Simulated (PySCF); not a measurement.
**C7H9FO: a tour of settings**

Aim: see how C7H9FO (`C=CC1(C(=O)F)CCC1`) answers to the choice of functional, basis, grid and SCF options.

Computed with PySCF 2.14.0, with density-fitted response routines of our own, on a single molecule, in the gas phase or a continuum. Atoms are numbered from 0 throughout.

## 1. Starting geometry

18 atoms, charge 0, multiplicity 1; geometry from: GFN2-xTB.

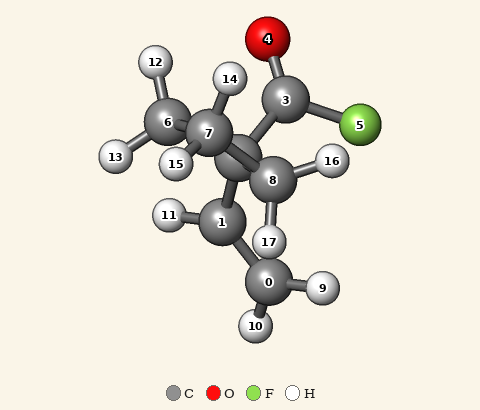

The starting geometry (carbon grey, oxygen red, fluorine green, hydrogen white), atoms numbered.

## 2. TDDFT and polarisability: B97-2/6-31++G** in chloroform

What the job is given:

```
{"job": {"kind": "uv", "xc": "B97-2", "basis": "6-31++G**", "solvent": "chloroform", "nstates": 6, "ntriplets": 0, "tda": false, "grid": 4}, "charge": 0, "multiplicity": 1}
C      2.417001    -0.053373    -0.429978
C      1.230259     0.241337    -0.927215
C     -0.032726     0.301895    -0.110452
C     -0.103585     1.698841     0.420767
O     -0.770746     2.609274     0.076047
F      0.791072     1.880391     1.439056
C     -1.336536    -0.143266    -0.798021
C     -1.644052    -1.052965     0.401687
C     -0.247138    -0.776769     0.976766
H      2.559529    -0.272521     0.615063
H      3.296138    -0.083345    -1.049930
H      1.102075     0.481715    -1.974064
H     -2.047025     0.659443    -0.983307
H     -1.157421    -0.687122    -1.722629
H     -2.447613    -0.674120     1.028735
H     -1.845832    -2.092661     0.156713
H     -0.213464    -0.418689     2.003376
H      0.441305    -1.611749     0.865729
```

Level: TDDFT B97-2/6-31++G**, vertical, IEF-PCM chloroform (non-equilibrium linear response), core orbitals frozen in the response.

Command:

```sh
$ OMP_NUM_THREADS=1 python probes_run.py task.json out
```

This one command runs all jobs of the session in turn.

Log:

```text
coarse grid: 15360 points
cycle   1  E = -446.9670891678  dE =  1.385e+00  |g| = 8.989e-01  |ddm| = 5.887e+00
cycle   2  E = -446.5973068098  dE =  3.698e-01  |g| = 1.667e+00  |ddm| = 5.183e+00
cycle   3  E = -447.1192366952  dE = -5.219e-01  |g| = 2.325e-01  |ddm| = 3.133e+00
cycle   4  E = -447.1298329564  dE = -1.060e-02  |g| = 7.043e-02  |ddm| = 8.800e-01
cycle   5  E = -447.1306003554  dE = -7.674e-04  |g| = 2.242e-02  |ddm| = 1.425e-01
cycle   6  E = -447.1307074577  dE = -1.071e-04  |g| = 4.703e-03  |ddm| = 1.111e-01
cycle   7  E = -447.1307115128  dE = -4.055e-06  |g| = 1.626e-03  |ddm| = 2.020e-02
final grid: 398728 points
cycle   8  E = -447.0653401010  dE = -5.215e-05  |g| = 8.068e-03  |ddm| = 2.742e-01
cycle   9  E = -447.0653070807  dE =  3.302e-05  |g| = 1.530e-02  |ddm| = 4.885e-02
cycle  10  E = -447.0653535137  dE = -4.643e-05  |g| = 1.346e-03  |ddm| = 2.751e-02
cycle  11  E = -447.0653539200  dE = -4.063e-07  |g| = 1.855e-04  |ddm| = 3.597e-03
cycle  12  E = -447.0653539269  dE = -6.895e-09  |g| = 7.145e-05  |ddm| = 9.553e-04
cycle  13  E = -447.0653539282  dE = -1.245e-09  |g| = 2.207e-05  |ddm| = 7.552e-04
cycle  14  E = -447.0653539283  dE = -1.108e-10  |g| = 6.403e-06  |ddm| = 7.604e-05
converged SCF energy = -447.0653539283

Static polarisability (au): isotropic 98.120, principal 87.147 91.433 115.780

Singlet excitations
state   eV       nm        f      main configurations
  1   5.5140    224.9   0.09259   H->L 0.83
  2   6.2514    198.3   0.01457   H-1->L 0.61, H-2->L 0.13, H-4->L 0.10
  3   6.6055    187.7   0.00431   H-2->L 0.76, H-1->L 0.20
  4   6.7203    184.5   0.02422   H->L+1 0.89, H->L+3 0.09
  5   6.9345    178.8   0.03276   H->L+2 0.51, H-3->L 0.37
  6   7.0678    175.4   0.14070   H-4->L 0.37, H->L+2 0.25, H-3->L 0.13
```

Wall time 72 s (1 thread of Intel Xeon Platinum 8488C, shared host); peak memory 1.1 GiB.

The orbitals next to the gap, with their largest atomic shares:

```
orbital     eV                       atoms
 HOMO−3  -9.05   C7 18 %, C1 15 %, C8 14 %
 HOMO−2  -8.67   C6 17 %, C8 15 %, C7 15 %
 HOMO−1  -8.63   O4 24 %, C2 15 %, C8 13 %
   HOMO  -7.40    C0 41 %, C1 32 %, O4 5 %
   LUMO  -0.95   C3 33 %, C0 20 %, O4 19 %
 LUMO+1   0.14  H16 11 %, H14 9 %, H15 9 %
 LUMO+2   0.35   C0 25 %, C1 25 %, C3 19 %
```

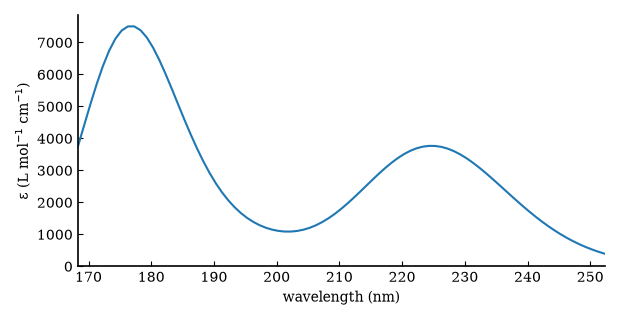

Absorption spectrum: each of the 6 states is a Gaussian band of 0.4 eV half-width at 1/e. Beyond the last state computed it falls off for lack of states.

Ground-state properties from the same run:

```
           property  computed
  dipole moment (D)      3.82
polarisability (Å³)     14.54
 HOMO–LUMO gap (eV)      6.45
      −ε(HOMO) (eV)      7.40
```

## 3. Indirect couplings: PBE0/def2-SVPD

The job, as its differences from that of step 2:

```diff
@@ -1,2 +1,2 @@
-{"job": {"kind": "uv", "xc": "B97-2", "basis": "6-31++G**", "solvent": "chloroform", "nstates": 6, "ntriplets": 0, "tda": false, "grid": 4}, "charge": 0, "multiplicity": 1}
+{"job": {"kind": "j", "xc": "PBE0", "basis": "def2-SVPD", "scf": {"level_shift": 0.2}}, "charge": 0, "multiplicity": 1}
 C      2.417001    -0.053373    -0.429978
```

Level: PBE0/def2-SVPD indirect spin-spin coupling, non-relativistic, gas phase.

Log:

```text
final grid: 149616 points
cycle   1  E = -446.2051003616  dE =  1.391e+00  |g| = 9.338e-01  |ddm| = 7.039e+00
cycle   2  E = -446.1097396247  dE =  9.536e-02  |g| = 1.269e+00  |ddm| = 3.145e+00
cycle   3  E = -446.3745573341  dE = -2.648e-01  |g| = 2.540e-01  |ddm| = 1.501e+00
cycle   4  E = -446.3863424488  dE = -1.179e-02  |g| = 6.653e-02  |ddm| = 4.043e-01
cycle   5  E = -446.3872580675  dE = -9.156e-04  |g| = 1.078e-02  |ddm| = 1.146e-01
cycle   6  E = -446.3872794263  dE = -2.136e-05  |g| = 7.690e-03  |ddm| = 4.786e-02
cycle   7  E = -446.3872900906  dE = -1.066e-05  |g| = 2.369e-03  |ddm| = 1.919e-02
cycle   8  E = -446.3872911702  dE = -1.080e-06  |g| = 5.086e-04  |ddm| = 8.022e-03
cycle   9  E = -446.3872912382  dE = -6.800e-08  |g| = 8.950e-05  |ddm| = 2.748e-03
cycle  10  E = -446.3872912425  dE = -4.224e-09  |g| = 3.655e-05  |ddm| = 1.109e-03
cycle  11  E = -446.3872912432  dE = -7.166e-10  |g| = 1.277e-05  |ddm| = 4.731e-04
level shift removed, Fock matrix diagonalised once more
converged SCF energy = -446.3872912432

Indirect spin-spin couplings (Hz)
  i      j    bonds     total        FC       PSO       DSO        SD
  0 C    5 F    4      3.164     3.500    -0.505     0.115     0.055
  0 C    9 H    1    198.437   197.675     0.007     0.755         -
  0 C   10 H    1    201.705   200.938     0.107     0.660         -
  0 C   11 H    2     -6.545    -4.800    -1.265    -0.480         -
  0 C   14 H    5      0.207     0.297     0.205    -0.295         -
  0 C   16 H    4     -0.515    -0.407    -0.030    -0.078         -
  0 C   17 H    4     -0.380    -0.417    -0.233     0.270         -
  1 C    5 F    3     -3.673    -4.212     0.355     0.093     0.091
  1 C    9 H    2    -11.585    -9.690    -1.502    -0.393         -
  1 C   10 H    2     -6.762    -4.938    -1.370    -0.454         -
  1 C   11 H    1    205.908   205.035    -0.143     1.015         -
  1 C   12 H    3      1.708     1.814     0.067    -0.174         -
  1 C   13 H    3      7.370     7.301    -0.205     0.274         -
  1 C   14 H    4     -0.526    -0.421     0.233    -0.337         -
  1 C   15 H    4      0.226     0.276     0.116    -0.166         -
  1 C   16 H    3      2.514     2.679     0.055    -0.221         -
  1 C   17 H    3      7.378     7.366    -0.215     0.226         -
  2 C    5 F    2    100.933   106.843    -5.923     0.197    -0.184
  2 C    9 H    3      9.045     9.058    -0.221     0.208         -
  2 C   10 H    3     13.311    13.513     0.140    -0.342         -
  2 C   11 H    2      1.659     1.761    -0.179     0.077         -
  2 C   12 H    2     -7.535    -7.842     0.232     0.075         -
  2 C   13 H    2     -7.577    -7.870     0.200     0.093         -
  2 C   14 H    3      1.812     1.915     0.019    -0.122         -
  2 C   15 H    3      8.030     8.191     0.119    -0.279         -
  2 C   16 H    2     -6.670    -6.923     0.173     0.080         -
  2 C   17 H    2     -8.000    -8.324     0.197     0.127         -
  3 C    5 F    1   -546.433  -511.766   -36.794     1.236     0.892
  3 C    9 H    4     -3.266    -3.265    -0.105     0.104         -
  3 C   10 H    4     -3.617    -3.582     0.139    -0.175         -
  3 C   11 H    3      2.586     2.514    -0.039     0.111         -
  3 C   12 H    3      8.388     8.440    -0.404     0.351         -
  3 C   13 H    3      9.086     9.164     0.117    -0.196         -
  3 C   14 H    4     -0.203    -0.269    -0.082     0.148         -
  3 C   15 H    4     -0.756    -0.705     0.224    -0.275         -
  3 C   16 H    3      8.423     8.278    -0.266     0.411         -
  3 C   17 H    3      6.644     6.685     0.150    -0.191         -
  4 O    5 F    2    -13.022   -70.486    59.537     0.181    -2.254
  4 O    9 H    5      0.209     0.055    -0.010     0.165         -
  4 O   12 H    4      0.182     0.020     0.369    -0.207         -
  4 O   13 H    4      0.247     0.094     0.020     0.133         -
  4 O   16 H    4      0.166     0.076    -0.034     0.124         -
  4 O   17 H    4     -0.265    -0.387    -0.116     0.238         -
  5 F    6 C    3      4.846     4.662     0.185    -0.269     0.268
  5 F    8 C    3      3.722     4.866    -1.333     0.150     0.039
  5 F    9 H    5      2.485     2.613    -1.232     1.107    -0.002
  5 F   10 H    5      0.306     0.597     0.345    -0.670     0.033
  5 F   11 H    4     -0.525    -0.334     0.975    -1.027    -0.139
  5 F   12 H    4     -1.756    -0.829     0.287    -1.111    -0.103
  5 F   13 H    4      6.662     6.844     1.010    -1.416     0.224
  5 F   14 H    5      0.181     0.279     0.445    -0.419    -0.123
  5 F   15 H    5     -0.481    -0.012     0.773    -1.171    -0.071
  5 F   16 H    4      2.020     2.220    -1.427     1.421    -0.195
  5 F   17 H    4     -0.654     0.085    -0.102    -0.494    -0.143
  6 C    9 H    4     -0.873    -0.814     0.171    -0.230         -
  6 C   10 H    4     -0.468    -0.401     0.193    -0.260         -
  6 C   11 H    3      6.759     6.699    -0.115     0.175         -
  6 C   12 H    1    177.484   176.133     0.339     1.012         -
  6 C   13 H    1    171.543   170.046     0.499     0.998         -
  6 C   14 H    2     -7.728    -7.910     0.292    -0.110         -
  6 C   15 H    2     -6.607    -6.766     0.316    -0.157         -
  6 C   16 H    3      6.037     6.234     0.174    -0.371         -
  6 C   17 H    3      1.463     1.606     0.073    -0.217         -
  7 C   11 H    4     -0.474    -0.411     0.185    -0.248         -
  7 C   12 H    2     -6.920    -7.097     0.322    -0.146         -
  7 C   13 H    2     -7.587    -7.782     0.328    -0.133         -
  7 C   14 H    1    172.849   171.347     0.592     0.910         -
  7 C   15 H    1    174.425   172.949     0.595     0.881         -
  7 C   16 H    2     -6.616    -6.780     0.303    -0.139         -
  7 C   17 H    2     -7.540    -7.723     0.300    -0.118         -
  8 C    9 H    4     -0.510    -0.597    -0.247     0.334         -
  8 C   10 H    4     -0.568    -0.479     0.162    -0.250         -
  8 C   11 H    3      5.220     5.351     0.199    -0.330         -
  8 C   12 H    3      6.367     6.557     0.178    -0.368         -
  8 C   13 H    3      1.199     1.341     0.084    -0.226         -
  8 C   14 H    2     -7.614    -7.767     0.258    -0.105         -
  8 C   15 H    2     -6.588    -6.739     0.299    -0.148         -
  8 C   16 H    1    174.082   172.692     0.351     1.039         -
  8 C   17 H    1    174.215   172.820     0.367     1.028         -
  9 H   10 H    2     -5.581    -4.858     2.527    -3.250         -
  9 H   11 H    3     13.245    14.634     1.670    -3.059         -
  9 H   12 H    5     -0.210     0.131     0.936    -1.278         -
  9 H   13 H    5     -0.161     0.078     0.653    -0.891         -
  9 H   14 H    6     -0.269    -0.061     0.649    -0.857         -
  9 H   16 H    5      0.447     0.217    -0.688     0.918         -
  9 H   17 H    5      0.497    -0.069    -1.476     2.042         -
 10 H   11 H    3      8.869     9.253     0.145    -0.529         -
 10 H   14 H    6     -0.457    -0.132     0.871    -1.196         -
 10 H   15 H    6     -0.185     0.036     0.603    -0.824         -
 10 H   16 H    5     -0.173     0.172     0.817    -1.162         -
 11 H   12 H    4     -0.194    -0.176     0.113    -0.131         -
 11 H   13 H    4      0.182    -0.298    -1.099     1.578         -
 11 H   14 H    5     -0.249     0.102     1.006    -1.357         -
 11 H   16 H    4     -0.310     0.212     1.279    -1.802         -
 11 H   17 H    4     -0.604    -0.286     0.724    -1.043         -
 12 H   13 H    2    -14.260   -13.902     1.638    -1.996         -
 12 H   14 H    3      7.822     7.636    -0.149     0.335         -
 12 H   15 H    3      2.394     2.938     1.354    -1.899         -
 12 H   16 H    4      0.953     1.352     0.960    -1.359         -
 12 H   17 H    4     -1.511    -0.864     1.507    -2.155         -
 13 H   14 H    3      5.884     6.549     1.638    -2.303         -
 13 H   15 H    3      8.021     7.871    -0.060     0.210         -
 13 H   16 H    4     -1.508    -0.859     1.514    -2.163         -
 13 H   17 H    4     -0.220    -0.084     0.265    -0.401         -
 14 H   15 H    2    -13.617   -13.186     1.882    -2.313         -
 14 H   16 H    3      7.869     7.685    -0.159     0.342         -
 14 H   17 H    3      6.345     7.007     1.615    -2.278         -
 15 H   16 H    3      2.223     2.756     1.321    -1.853         -
 15 H   17 H    3      7.989     7.833    -0.110     0.266         -
 16 H   17 H    2    -14.285   -13.963     1.538    -1.859         -
```

Wall time 74 s (1 thread of Intel Xeon Platinum 8488C, shared host); peak memory 1.1 GiB.

This basis has no tight s functions, so the Fermi-contact terms are rough.

Beyond four bonds or across contacts, the largest of 1 Hz or more: F5–H9 2.5 Hz.

A choice of the couplings up to four bonds, sorted by the number of bonds, with means over like pairs; isotopes 13C, 19F, 1H, 17O:

```
   pair  bonds  J (Hz)  Fermi contact (Hz)  dihedral (°)
  C3–F5      1  -546.4              -511.8             –
 C1–H11      1   205.9               205.0             –
 C0–H10      1   201.7               200.9             –
  C0–H9      1   198.4               197.7             –
 C6–H12      1   175.8               174.4             –
 C7–H15      1   174.4               172.9             –
 C6–H13      1   172.9               171.4             –
 C7–H14      1   172.8               171.3             –
  C2–F5      2   100.9               106.8             –
H12–H13      2   -14.3               -13.9             –
H14–H15      2   -13.6               -13.2             –
  O4–F5      2   -13.0               -70.5             –
  C1–H9      2   -11.6                -9.7             –
 C2–H13      2    -7.8                -8.1             –
 C6–H14      2    -7.7                -7.8             –
 C7–H13      2    -7.6                -7.8             –
 C2–H12      2    -7.1                -7.4             –
 C2–H10      3    13.3                13.5          -180
 H9–H11      3    13.2                14.6           179
  C2–H9      3     9.0                 9.1             0
H10–H11      3     8.9                 9.3            -1
 C3–H12      3     8.4                 8.4            12
 C2–H15      3     8.0                 8.2             –
H13–H15      3     8.0                 7.9           -12
 C3–H13      3     7.9                 7.9           138
H12–H14      3     7.8                 7.7           -10
 C3–H10      4    -3.6                -3.6             –
  C3–H9      4    -3.3                -3.3             –
  C0–F5      4     3.2                 3.5             –
 F5–H13      4     3.0                 3.5             –
H12–H17      4    -1.5                -0.9             –
```

Means hide unlike values in this fixed geometry: F5–H13 from -0.7 to 6.7 Hz. They hold only if the pairs exchange fast.

The spin-dipole term was solved for some atoms only; pairs without it lack that part.

The response was solved for the nuclei of F, H alone, so couplings that need other nuclei can be missing.

Quadrupole couplings from the field gradients of the same density:

```
atom  isotope  eQq/h (MHz)     η
  O4      17O        8.937  0.37
```

(Continued in part 2 of 3.)
